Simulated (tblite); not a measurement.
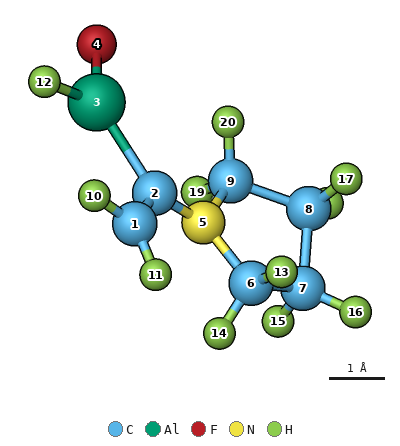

*The input geometry (ball-and-stick view, seen at a tilt; atoms are numbered from 1 in the order of the input). Sticks mark near contacts.*

**Frequency calculation, with input and output: C$_{6}$H$_{11}$AlFN**

The run: frequency calculation of C$_{6}$H$_{11}$AlFN, SMILES C=[C]([AlH][F])N1CCCC1. Method and program: GFN2-xTB harmonic vibrations, gas phase (tblite 0.8.0).

It belongs to a series of runs on one base structure; here: H on C replaced by N-pyrrolidinyl.

## Input file
```
{"job": {"kind": "ir", "xc": "GFN2-xTB", "basis": "xTB"}, "charge": 0, "multiplicity": 1}
C     -2.211471    -1.046307     0.597328
C     -1.425687    -0.201612    -0.102153
Al    -2.631238     1.020464    -1.086277
F     -2.209523     2.225365    -2.137847
N     -0.065681    -0.250543    -0.141041
C      0.729814    -1.048221     0.770217
C      2.166197    -0.612760     0.486938
C      1.999315     0.851871     0.083649
C      0.712318     0.816144    -0.738933
H     -3.284094    -0.918632     0.528350
H     -1.860608    -1.850588     1.222997
H     -4.136152     0.857644    -0.880821
H      0.449600    -0.835310     1.812771
H      0.572311    -2.115826     0.587396
H      2.572869    -1.184345    -0.348358
H      2.816942    -0.744317     1.349123
H      1.860170     1.467948     0.973169
H      2.847130     1.235496    -0.479810
H      0.931512     0.580066    -1.790076
H      0.161125     1.764143    -0.709659
```

The first line tells a small driver script what to run in tblite; the rest is the geometry in Å.

Run on 1 CPU thread, shared host.

Launched with:
```bash
OMP_NUM_THREADS=1 python <driver script> task.json out
```

## What the program printed
```
mode    cm-1     km/mol
  1      38.5      0.03
  2      53.4      0.73
  3      80.7      1.13
  4     112.5      0.44
  5     146.6      3.97
  6     185.6     17.46
  7     234.9      1.10
  8     259.8      3.07
  9     288.4     14.56
 10     362.1     40.99
 11     461.8     67.22
 12     488.5     11.25
 13     572.9      2.04
 14     634.5     99.17
 15     661.8      4.43
 16     681.2      8.87
 17     761.6     44.99
 18     788.5    164.93
 19     826.5     50.82
 20     874.0      1.07
 21     889.7      3.12
 22     941.0      2.62
 23     982.1      1.42
 24    1012.9      1.21
 25    1048.8      1.95
 26    1093.8      0.58
 27    1116.6      1.44
 28    1123.5      7.35
 29    1157.4      4.15
 30    1195.6      7.04
 31    1208.9      6.91
 32    1231.0     23.57
 33    1284.9      3.01
 34    1289.4      8.28
 35    1314.0      0.23
 36    1322.7      2.62
 37    1329.2     50.24
 38    1416.9     62.83
 39    1477.7      2.07
 40    1480.6      2.86
 41    1490.9      0.54
 42    1503.9      2.37
 43    1602.4    175.50
 44    1859.7    339.07
 45    2855.3     47.30
 46    2862.5     52.21
 47    2902.7     37.91
 48    2937.0     39.27
 49    2985.1      0.62
 50    2997.8     80.58
 51    3019.5     36.23
 52    3023.4     19.05
 53    3024.3     51.61
 54    3088.4     66.53
```

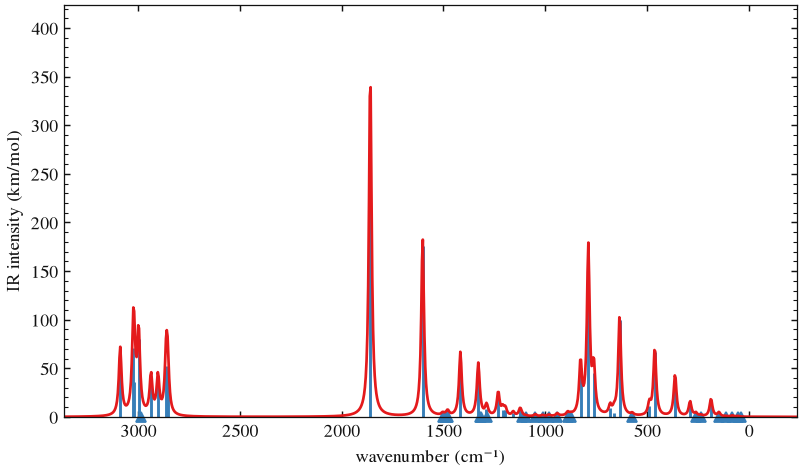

*Harmonic infrared spectrum, unscaled: sticks (degenerate modes added up, dark ones marked on the axis) with a Lorentzian envelope of 16 cm⁻¹ full width, scaled to the tallest stick.*

54 modes from 38 to 3088 cm⁻¹, none imaginary. The strongest line is at 1860 cm⁻¹ (339 km/mol).

## Results in brief

- outcome: converged
- total energy: −741.6061 eV
- zero-point energy: 98.0450 kcal/mol
- wall time: 2 s
- peak memory: 0.18 GiB

Hardware used: one thread of AMD EPYC. The machine was shared with other jobs.
